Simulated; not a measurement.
## Stack of Ta2NOS MXene under honeycomb BP, shifted by a third of the diagonal in a perpendicular field

Aim: how the stack of Ta2NOS MXene under honeycomb BP, shifted by a third of the diagonal screens a field along its normal, and what the field does to its bands. A positive field points along +c.

Main program and level: unnamed code; plane-wave DFT, PBE-D3(BJ), built-in PAW.

## 1. The starting structure

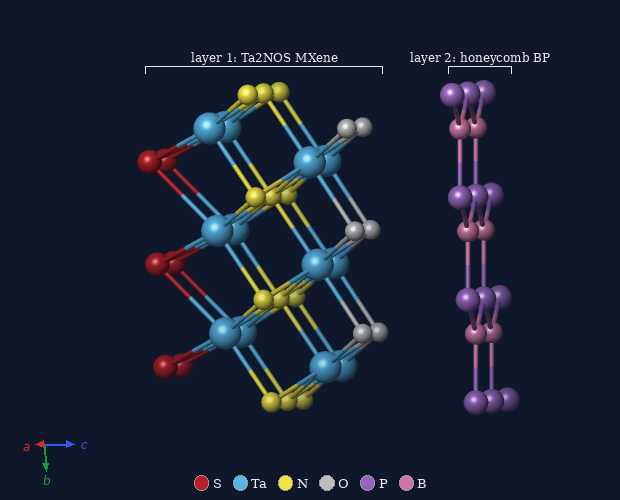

The starting structure, seen from the side, with the c axis across the page (sulfur red, tantalum blue, nitrogen yellow, oxygen light grey, phosphorus purple, boron pink). 2×3×1 cells are drawn. Bonds to atoms that aren't drawn are left out. Some periodic images of atoms are drawn too.

The cell holds 7 atoms: 1 S, 2 Ta, 1 N, 1 O, 1 P and 1 B. Cell: a = 3.182 Å, b = 3.182 Å, c = 48.183 Å, α = 90.0°, β = 90.0°, γ = 120.0°. Regions: layer 1: Ta2NOS MXene, 5 atoms (1 S, 2 Ta, 1 N and 1 O); layer 2: honeycomb BP, 2 atoms (1 P and 1 B). Vacuum lies along c.

## 2. Relaxation

The starting cell is a guess, so the in-plane lattice and the atoms are relaxed first, with the slab cut off from its images along the normal.

File input.yaml:

```yaml
crystal:
  lattice:
    - [3.18229, 0.0, 0.0]
    - [-1.591145, 2.7559439822, 0.0]
    - [0.0, 0.0, 48.1829259374]
  atoms:
    - { symbol: S, position: [0.3333333333, 0.6666666667, 0.4109339484] }
    - { symbol: Ta, position: [0.6666666667, 0.3333333333, 0.4488595889], spin: 1.0 }
    - { symbol: "N", position: [0.0, 0.0, 0.4746926656] }
    - { symbol: Ta, position: [0.3333333333, 0.6666666667, 0.5005257424], spin: 1.0 }
    - { symbol: O, position: [0.6666666667, 0.3333333333, 0.5257656202] }
    - { symbol: P, position: [0.0, 0.0, 0.5890660516] }
    - { symbol: B, position: [0.6666666667, 0.3333333333, 0.5890660516] }
  periodic: [true, true, false]
magnetization:
  spin_polarized: true
kpoints:
  mp_grid: { grid: [12, 12, 1] }
hamiltonian:
  xc: pbe
  dispersion: d3bj
scf:
  occupations: { method: fermi_dirac, width: 0.05 }
  convergence: { dr2_threshold: 1.0e-09 }
relax:
  f_tol: 0.004
  max_steps: 90
  cell: {}
output:
  write_potential: true
  write_density: true
  volumetric_format: npy
```

Launch:

```
$ dft run input.yaml --threads 4 --pin off --max-ram 6144MiB --backend cpu --events-out ev --progress --plain --runs-dir out
```

Numbers of over 12 decimals in the logs are rounded to 6 here.

Output:

```text
Warning: relax.cell: scf.convergence.dr2_threshold = 1e-9 eV is looser than the 2.02707514271e-10 eV advised for a relaxation that steers and ends on the stress (1e-10 eV for each atom of the cell: 7, times the square of relax.cell.stress_2d_tol = 0.05 N/m over 18.6 Å (the atoms' height at the walk's start and 5 Å past either face), 2.691e-2 GPa, over a crystal's default 0.05). What an SCF threshold leaves in a stress goes as its square root, and in the free energy as the threshold itself, and one threshold admits the most on a small cell: [figures from the program's tests cut] Set scf.convergence.dr2_threshold to 2.02707514271e-10 eV or tighter. [rest of the remark cut]
Engine: dft, x86_64-unknown-linux-gnu
Pseudopotentials: kind: paw
Pseudopotential: S, paw, valence charge 6, recommended cutoff 420 eV (normal), S.paw
Pseudopotential: Ta, paw, valence charge 13, recommended cutoff 420 eV (normal), Ta.paw
Pseudopotential: N, paw, valence charge 5, recommended cutoff 420 eV (normal), N.paw
Pseudopotential: O, paw, valence charge 6, recommended cutoff 420 eV (normal), O.paw
Pseudopotential: P, paw, valence charge 5, recommended cutoff 420 eV (normal), P.paw
Pseudopotential: B, paw, valence charge 3, recommended cutoff 420 eV (normal), B.paw
Functional definition: PBE
  parameter kappa = 0.804
  parameter beta = 0.066725
  exchange = pbe_x(kappa = kappa, mu = beta*pi^2/3)
  correlation = pbe_c(beta = beta)
Crystal: 7 atoms, lattice volume = 422.575 Å³
Basis set: ecut = 420 eV, 8297 PW (Γ), exchange–correlation on 48×48×648 points (8 copies of the dense FFT grid, shifted against one another)
Bands: 34, of which v1, the nominal top of the filled ones, is band 26 counted from 1 (25 counted from 0)
Symmetry: 6 space group operations
Space group: P3m1 (ITA 156), of the structure as read, at distance tolerance 7.5e-5 Å
Magnetic group: BNS 156.49 (UNI 1279), of the structure as read, at distance tolerance 7.5e-5 Å
k-points: 19 of 144 (time reversal used)
Non-local potential: S, projectors of the file, l = 0: 2, l = 1: 2, l = 2: 2
Non-local potential: Ta, projectors of the file, l = 0: 3, l = 1: 2, l = 2: 2, l = 3: 1
Non-local potential: N, projectors of the file, l = 0: 2, l = 1: 2, l = 2: 1
Non-local potential: O, projectors of the file, l = 0: 2, l = 1: 2, l = 2: 1
Non-local potential: P, projectors of the file, l = 0: 2, l = 1: 2, l = 2: 2
Non-local potential: B, projectors of the file, l = 0: 2, l = 1: 2, l = 2: 1
PAW form: soft (Blöchl's): semilocal exchange-correlation on the pseudo side does not see the compensation charge
PAW one-centre angular grid: S, 110 points (default); XC on 64 Gauss nodes
PAW one-centre angular grid: Ta, 590 points (default); XC on 64 Gauss nodes
PAW one-centre angular grid: N, 110 points (default); XC on 64 Gauss nodes
PAW one-centre angular grid: O, 110 points (default); XC on 64 Gauss nodes
PAW one-centre angular grid: P, 110 points (default); XC on 64 Gauss nodes
PAW one-centre angular grid: B, 110 points (default); XC on 64 Gauss nodes
Starting moments: Σ|m| = 2 μB on 2 of 7 sites
Initial wavefunctions: pseudopotential atomic-orbital guess
Functional: x = pbe(κ = 0.804, μ = 0.219515), c = pbe(β = 0.066725)
SCF iter   1: F=—  HF=-22639.333581 eV  |F-HF|=—  |Δ(HF+E_count)|=         —  Δρ=2.92e-2 (↑2.92e-2 ↓2.68e-2)  dr2=1.65e1  dr2_m=1.41e-1  M=0.628 μB ∫|m|=0.818 μB  β_m=0.30  ethr=3.10e-3  ⟨swp⟩=16.1  Hψ=10305  notcnv=0  defer=2
Mixer restart at iter 1: flushing history
preconditioner: auto → LDOS  [metal: Δε(μ)=0.022 eV  Ē_g=9.658 eV  σ=0.050 eV  W_gap=0.11  n_scr=28 (ndim 8)  ℏωp=10.4 eV  f_vac=0.734  D(μ)=2.10/eV (n_scr^D=14)]
spin=Collinear: LDOS preconditioning applied to the charge; magnetization (m = ρ↑ − ρ↓) channel mixes plain (no charge-response kernel on spin).
SCF iter   2: F=—  HF=-22636.453628 eV  |F-HF|=—  |Δ(HF+E_count)|=    2.88e0  Δρ=1.71e-2 (↑1.71e-2 ↓1.49e-2)  dr2=5.19e0  dr2_m=9.28e-2  M=0.444 μB ∫|m|=0.662 μB  β_m=0.46  ethr=3.10e-3  ⟨swp⟩=4.1  Hψ=3209  notcnv=0  defer=56
SCF iter   3: F=—  HF=-22635.408111 eV  |F-HF|=—  |Δ(HF+E_count)|=    1.05e0  Δρ=5.09e-3 (↑5.09e-3 ↓4.22e-3)  dr2=2.38e-1  dr2_m=2.00e-2  M=0.229 μB ∫|m|=0.401 μB  β_m=0.49  ethr=3.10e-3  ⟨swp⟩=4.5  Hψ=3394  notcnv=0  defer=60
SCF iter   4: F=—  HF=-22635.472392 eV  |F-HF|=—  |Δ(HF+E_count)|=         —  Δρ=2.83e-3 (↑2.83e-3 ↓2.43e-3)  dr2=3.12e-2  dr2_m=1.58e-2  M=0.051 μB ∫|m|=0.142 μB  β_m=0.49  ethr=4.67e-4  ⟨swp⟩=3.2  Hψ=2996  notcnv=0  defer=60
SCF iter   5: F=—  HF=-22635.475148 eV  |F-HF|=—  |Δ(HF+E_count)|=   2.76e-3  Δρ=1.39e-3 (↑1.39e-3 ↓1.21e-3)  dr2=4.93e-3  dr2_m=4.63e-3  M=0.030 μB ∫|m|=0.091 μB  β_m=0.66  ethr=6.12e-5  ⟨swp⟩=3.2  Hψ=2630  notcnv=0  defer=59
SCF iter   6: F=—  HF=-22635.478785 eV  |F-HF|=—  |Δ(HF+E_count)|=   3.64e-3  Δρ=3.47e-4 (↑3.13e-4 ↓3.47e-4)  dr2=1.80e-3  dr2_m=3.19e-4  M=0.007 μB ∫|m|=0.030 μB  β_m=0.59  ethr=9.67e-6  ⟨swp⟩=3.2  Hψ=2978  notcnv=0  defer=62
SCF iter   7: F=—  HF=-22635.478658 eV  |F-HF|=—  |Δ(HF+E_count)|=   1.27e-4  Δρ=1.95e-4 (↑1.84e-4 ↓1.95e-4)  dr2=2.14e-4  dr2_m=1.16e-4  M=0.004 μB ∫|m|=0.019 μB  β_m=0.70  ethr=3.52e-6  ⟨swp⟩=3.2  Hψ=2282  notcnv=0  defer=62
SCF iter   8: F=—  HF=-22635.478762 eV  |F-HF|=—  |Δ(HF+E_count)|=   1.04e-4  Δρ=5.57e-5 (↑5.57e-5 ↓5.43e-5)  dr2=7.82e-6  dr2_m=1.04e-5  M=0.001 μB ∫|m|=0.006 μB  β_m=0.73  ethr=4.20e-7  ⟨swp⟩=3.2  Hψ=2698  notcnv=0  defer=63
SCF iter   9: F=—  HF=-22635.478773 eV  |F-HF|=—  |Δ(HF+E_count)|=   1.15e-5  Δρ=1.94e-5 (↑1.41e-5 ↓1.94e-5)  dr2=2.10e-6  dr2_m=9.05e-7  M=0.000 μB ∫|m|=0.002 μB  β_m=0.77  ethr=1.53e-8  ⟨swp⟩=3.4  Hψ=3049  notcnv=0  defer=63
SCF iter  10: F=—  HF=-22635.478774 eV  |F-HF|=—  |Δ(HF+E_count)|=   1.09e-6  Δρ=5.02e-6 (↑4.70e-6 ↓5.02e-6)  dr2=4.99e-7  dr2_m=5.70e-8  M=-0.000 μB ∫|m|=0.000 μB  β_m=0.70  ethr=4.11e-9  ⟨swp⟩=3.6  Hψ=2894  notcnv=0  defer=63
SCF iter  11: F=—  HF=-22635.478774 eV  |F-HF|=—  |Δ(HF+E_count)|=   7.97e-9  Δρ=1.76e-6 (↑1.76e-6 ↓9.89e-7)  dr2=1.24e-8  dr2_m=5.28e-9  M=-0.000 μB ∫|m|=0.000 μB  β_m=0.74  ethr=9.79e-10  ⟨swp⟩=3.3  Hψ=2502  notcnv=0  defer=63
SCF iter  12: F=—  HF=-22635.478774 eV  |F-HF|=—  |Δ(HF+E_count)|=   3.08e-8  Δρ=7.56e-7 (↑3.62e-7 ↓7.56e-7)  dr2=4.02e-9  dr2_m=8.42e-10  M=-0.000 μB ∫|m|=0.000 μB  β_m=0.77  ethr=2.42e-11  ⟨swp⟩=3.6  Hψ=3070  notcnv=0  defer=63
SCF iter  13: F=—  HF=-22635.478774 eV  |F-HF|=—  |Δ(HF+E_count)|=   2.85e-8  Δρ=2.20e-7 (↑2.20e-7 ↓2.17e-7)  dr2=1.57e-10  dr2_m=1.51e-10  M=-0.000 μB ∫|m|=0.000 μB  β_m=0.88  ethr=7.89e-12  ⟨swp⟩=3.1  Hψ=2463  notcnv=0  defer=63
[...]
relax step   6: F+E_penalty+E_count = -22636.13632535 eV  Δ(F+E_penalty+E_count) = -4.718e-4 eV  max|allowed force component| = 5.019e-2 eV/Å  Δτ_max = 0.0299 Å  P = +0.111 N/m  Ω = 425.972 Å³  energy of the carried Pulay correction = -1.373e-3 eV  fix = [c, alpha, beta]  reactions: c +0.000 N/m  (11 SCF iters, accepted)
[...]
relax step   7: F+E_penalty+E_count = -22636.13641787 eV  Δ(F+E_penalty+E_count) = -9.251e-5 eV  max|allowed force component| = 1.017e-2 eV/Å  Δτ_max = 0.0035 Å  P = -0.011 N/m  Ω = 426.066 Å³  energy of the carried Pulay correction = -1.411e-3 eV  fix = [c, alpha, beta]  reactions: c -0.000 N/m  (8 SCF iters, accepted)
[...]
relax step   8: F+E_penalty+E_count = -22636.13642522 eV  Δ(F+E_penalty+E_count) = -7.353e-6 eV  max|allowed force component| = 1.099e-3 eV/Å  Δτ_max = 0.0009 Å  P = -0.002 N/m  Ω = 426.055 Å³  energy of the carried Pulay correction = -1.407e-3 eV  fix = [c, alpha, beta]  reactions: c -0.000 N/m  (6 SCF iters, accepted)
Initial wavefunctions: pseudopotential atomic-orbital guess (no wavefunctions were taken with the density)
iter 1 solved again at ethr=1.96e-7 eV; its pass at ethr=3.10e-3 eV (dr2=1.00e-4 eV) is discarded
SCF iter   1: F=—  HF=-22636.136739 eV  |F-HF|=—  |Δ(HF+E_count)|=         —  Δρ=2.55e-5 (↑2.55e-5 ↓2.55e-5)  dr2=4.57e-7  dr2_m=3.29e-11  M=0.000 μB ∫|m|=0.000 μB  β_m=0.65  ethr=1.96e-7  ⟨swp⟩=7.0  Hψ=17758  notcnv=0
spin=Collinear: LDOS preconditioning applied to the charge; magnetization (m = ρ↑ − ρ↓) channel mixes plain (no charge-response kernel on spin).
SCF iter   2: F=—  HF=-22636.137611 eV  |F-HF|=—  |Δ(HF+E_count)|=   8.71e-4  Δρ=8.88e-6 (↑8.88e-6 ↓8.88e-6)  dr2=7.91e-8  dr2_m=6.24e-12  M=-0.000 μB ∫|m|=0.000 μB  β_m=0.57  ethr=8.96e-10  ⟨swp⟩=4.6  Hψ=3898  notcnv=0
SCF iter   3: F=—  HF=-22636.137817 eV  |F-HF|=—  |Δ(HF+E_count)|=   2.06e-4  Δρ=3.06e-6 (↑3.06e-6 ↓3.06e-6)  dr2=6.06e-9  dr2_m=1.24e-12  M=-0.000 μB ∫|m|=0.000 μB  β_m=0.66  ethr=1.55e-10  ⟨swp⟩=4.2  Hψ=2701  notcnv=0
SCF iter   4: F=—  HF=-22636.137874 eV  |F-HF|=—  |Δ(HF+E_count)|=   5.79e-5  Δρ=1.85e-7 (↑1.83e-7 ↓1.85e-7)  dr2=1.48e-9  dr2_m=9.54e-14  M=-0.000 μB ∫|m|=0.000 μB  β_m=0.64  ethr=1.19e-11  ⟨swp⟩=4.7  Hψ=3450  notcnv=0
SCF iter   5: F=-22636.137875 eV  HF=-22636.137875 eV  |F-HF|=6.59e-8  |Δ(HF+E_count)|=   4.58e-7  Δρ=7.48e-8 (↑7.32e-8 ↓7.48e-8)  dr2=3.63e-10  dr2_m=3.77e-14  M=-0.000 μB ∫|m|=0.000 μB  ethr=1.96e-12  ⟨swp⟩=20.2  Hψ=11425  notcnv=0
the starting moments were not kept: the SCF closed with an absolute magnetisation of 2.1e-7 μB, where they sum to 2 μB in size (2 sites). That is at most 0.1 of that sum. Measured as dr2_m measures the in/out step, that magnetisation stands 7.9e-15 eV from none, at or under the dr2_threshold of 1.0e-9 eV: it is no larger than a step whose dr2_m would equal this threshold.
SCF 9 converged in 5 iterations: F = -22636.137875 eV  dr2 = 3.63e-10
relax step   9: F+E_penalty+E_count = -22636.13787499 eV  Δ(F+E_penalty+E_count) = -1.450e-3 eV  max|allowed force component| = 1.143e-3 eV/Å  Δτ_max = 0.0000 Å  P = +0.030 N/m  Ω = 426.055 Å³  fix = [c, alpha, beta]  reactions: c +0.000 N/m  stress off target by 3.01e-2 N/m on what of the cell is left free  SCF on the basis re-selected at this cell (its energy is not comparable with the rows above)  (5 SCF iters)
basis re-selected at this cell: Δ(F+E_penalty+E_count) = -1.450e-3 eV, ΔP = +0.032 N/m vs the last step (what re-selecting the basis moved, of the pressure what is left beyond the Pulay correction that the steps carried, after the strain that the cell walked since its last selection, with what the two solves' SCF thresholds leave and, on support functions, any second-order correction that the steps lacked; it is no m [...]
WARN: The output density's exchange-correlation potential varies sharply where the density is thin. Do not read a vacuum level from v_tot or v_xc, or from such a field of the output density. On a cell that repeats whose density bears no net charge and no dipole along the vacuum's axis use v_es (v_loc + v_h of the components); under efield.dipole_correction with no amplitude use v_es + v_field, which holds any externa [...]
SCF converged after 5 iterations
Magnetization: -0.0000 μB (25.5000 up, 25.5000 down)
Absolute magnetization: 0.0000 μB (∫|ρ↑−ρ↓|, with the PAW one-centre terms)
Spin contamination: 0.0000 ħ² per cell (⟨S²⟩ above its minimum at these occupations)
Per-site moments (μB) at R_I (Å): [(1.5452225987575378e-8, 1.012818), (-1.7643170061516498e-8, 0.916088), (7.340865753885298e-9, 0.887926), (2.135454833145126e-8, 0.874692), (-4.986835005680671e-8, 0.874692), (4.711863745154543e-10, 0.760999), (-4.165444658004212e-10, 0.760999)]
Free energy (F): -22636.137875 eV
Harris-Foulkes:  -22636.137875 eV  (|F-HF|=6.59e-8)
Internal energy: -22636.127265 eV  (E = F + TS)
E sigma→0 (E₀):  -22636.132570 eV
Entropy (-TS):   -0.010610 eV (-1.516 meV/atom)
Fermi energy:    -5.016017 eV
--- Per-component energies (eV) ---
  E_band       = -1217.324474
  E_kinetic    = 1268.722663
  E_local      = -246741.044449  (includes V_loc(G=0)·N_el)
  E_nonlocal   = 196.923598
  E_hartree    = 122561.057905
  E_xc         = -763.422508
  E_vxc        = -767.392352  (∫ρ·V_xc dr)
  E_paw        = -18327.359180  (= ΣΔE_a)
  E_vpaw       = -296.650656  (= ΣTr[D̂ρ^β])
  E_aug_tail   = 0.002877  (compensation charges beyond the density's cutoff)
  E_ewald      = 119170.944766
  E_disp       = -1.952937  (pairwise vdW)
  E_smearing   = -0.010610  (= −TS)
  E_closure    = 0.000000  (closes the sum)
  Σ components = -22636.137875   (vs F -22636.137875, Δ=0.00e0)
--- Forces (eV/Å), atoms counted from 1 ---
  atom   1  S      0.00000000     0.00000000     0.00114127
  atom   2  Ta    -0.00000000    -0.00000000    -0.00071520
  atom   3  N      0.00000000    -0.00000000    -0.00024535
  atom   4  Ta     0.00000000    -0.00000000    -0.00049072
  atom   5  O      0.00000000    -0.00000000     0.00042327
  atom   6  P      0.00000000    -0.00000000    -0.00020549
  atom   7  B     -0.00000000    -0.00000000     0.00008051
  max |Σ_I F_I| component: 1.17e-5 eV/Å
--- 2D stress c σ (N/m, compression-positive) ---
        0.030092       0.000000      -0.000000
        0.000000       0.030092      -0.000000
       -0.000000      -0.000000       0.000000
  P = ½ c Tr σ = 0.0301 N/m
--- Band table (eV; the first three rows and the last of 38) ---
  k-point 0 ↑: bands = [... 22 lower, -6.7280, -6.7280, -6.2287, -6.2287, -5.6752, -4.1138, -3.6415, -3.6415, ... 4 higher]
  k-point 1 ↑: bands = [... 22 lower, -7.0386, -7.0080, -6.2322, -5.8065, -5.4166, -4.0282, -3.5533, -3.4866, ... 4 higher]
  k-point 2 ↑: bands = [... 22 lower, -7.4892, -7.2901, -6.6726, -5.2692, -4.9412, -3.8784, -3.1894, -3.0816, ... 4 higher]
  k-point 18 ↓: bands = [... 22 lower, -8.9342, -5.5061, -5.1648, -4.7736, -4.6064, -4.1363, -2.8424, -2.4629, ... 4 higher]
  the weakly bound empty levels are not read free of the cell's end (no_gap_told)
--- Relaxed structure (8 steps of the walk, 8 accepted, 1 SCFs on fresh bases) ---
  F+E_penalty+E_count = -22636.13787499 eV   max|allowed force component| = 1.143e-3 eV/Å   (the final SCF, on the basis selected at the relaxed cell)
  cell:  # Å, volume = 426.0549 Å³
    - [3.195368, 0.0, 0]
    - [-1.597684, 2.767270, 0]
    - [0, 0, 48.1829259374]
  atoms:
    - { symbol: S, position: [0.333333, 0.666667, 0.416972] }
    - { symbol: Ta, position: [0.666667, 0.333333, 0.450599] }
    - { symbol: N, position: [-8.947909463127011e-17, 5.286776307663633e-18, 0.476259] }
    - { symbol: Ta, position: [0.333333, 0.666667, 0.499276] }
    - { symbol: O, position: [0.666667, 0.333333, 0.520973] }
    - { symbol: P, position: [-9.569187278751345e-17, 5.286776307661739e-18, 0.587431] }
    - { symbol: B, position: [0.666667, 0.333333, 0.587399] }
```

Run time: 2.6 min. Hardware: 4 threads of Intel Xeon Platinum 8375C at 2.90GHz (Ice Lake), shared host; peak memory 1.1 GiB.

Step by step:

```tsv
step	energy less that of the first step (eV)	largest force component (eV/Å)	volume (Å³)
1	0.0000	2.6235	422.57
2	-0.5815	0.7784	421.04
3	-0.6265	0.8992	427.03
4	-0.6569	0.1310	425.17
5	-0.6571	0.0842	425.64
6	-0.6576	0.0502	425.97
7	-0.6576	0.0102	426.07
8	-0.6577	0.0011	426.05
9*	-0.6591	0.0011	426.05
```

Relaxation steps marked * repeat the geometry before them on a plane-wave basis chosen anew for their cell, so energy and pressure can jump there.

The run keeps the 6 symmetry operations that it works with, so distortions that break them were not tested.

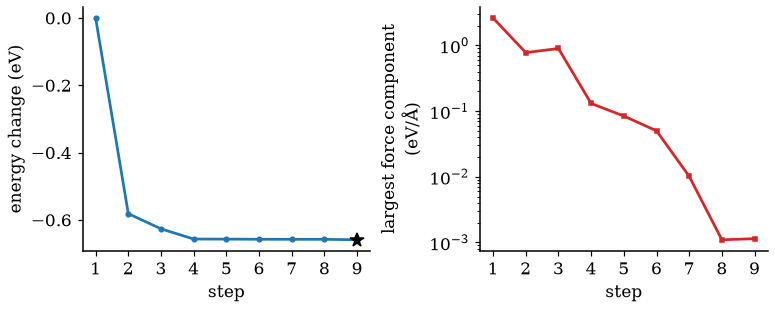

Energy and largest force along the relaxation. Stars mark steps on a basis chosen anew.

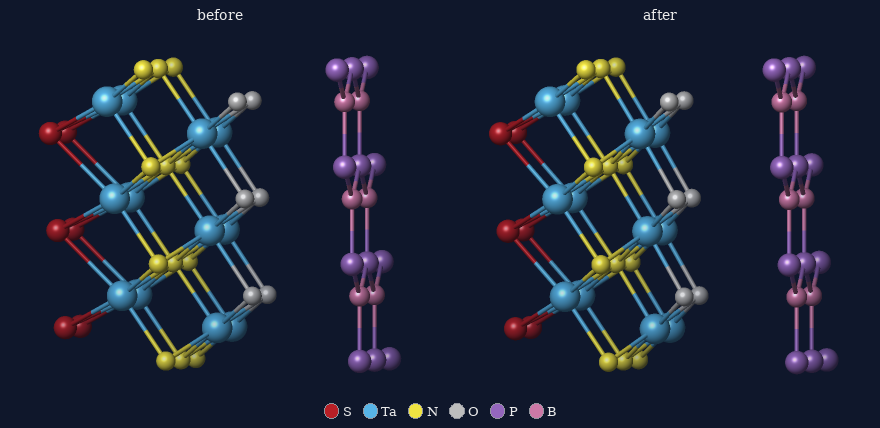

The structure before and after the relaxation, drawn at the same scale. Bonds to atoms that aren't drawn are left out.

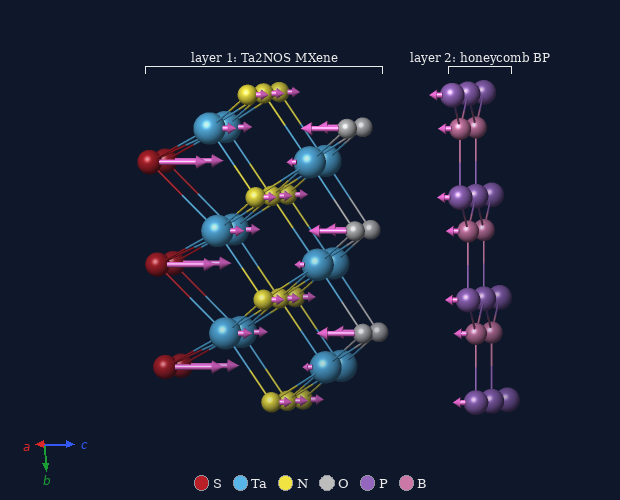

Displacements in the relaxation, exaggerated, measured against the changing cell; the longest in the cell stands for 0.29 Å. Bonds to atoms that aren't drawn are left out. 2×3×1 cells are drawn. Some periodic images of atoms are drawn too.

```tsv
cell as run	before	after	change
a (Å)	3.182	3.195	+0.4 %
b (Å)	3.182	3.195	+0.4 %
```

The atoms that moved most (Å, along periodic axes as changes of fractional coordinates times the final cell, across vacuum about the mean position):

```tsv
atom	dx	dy	dz	length
S1	0.000	0.000	0.291	0.291
O5	0.000	0.000	-0.231	0.231
Ta2	0.000	0.000	0.084	0.084
B7	0.000	0.000	-0.080	0.080
P6	0.000	0.000	-0.079	0.079
N3	0.000	0.000	0.075	0.075
Ta4	0.000	0.000	-0.060	0.060
```

This step gave:

```yaml
energy_at_zero_smearing: -22636.1326 eV
```

The lattice constant a goes from 3.182 to 3.195 Å.

(Continued in part 2 of 3.)

[Logs are printed without paths, hosts, clocks, repeated set-up lines and the standing remarks that a program may print on its own settings, such as how far it seeks lower states.]

[Hosts, paths, dates, database ids (printed as entryN), source tags and the programs' standing remarks are cut or masked in the printed files.]

[Maps of the electrostatic potential energy from the program leave out the sawtooth potential of an applied field or a dipole correction, so their vacuum need not be flat; planar profiles and work functions include it.]
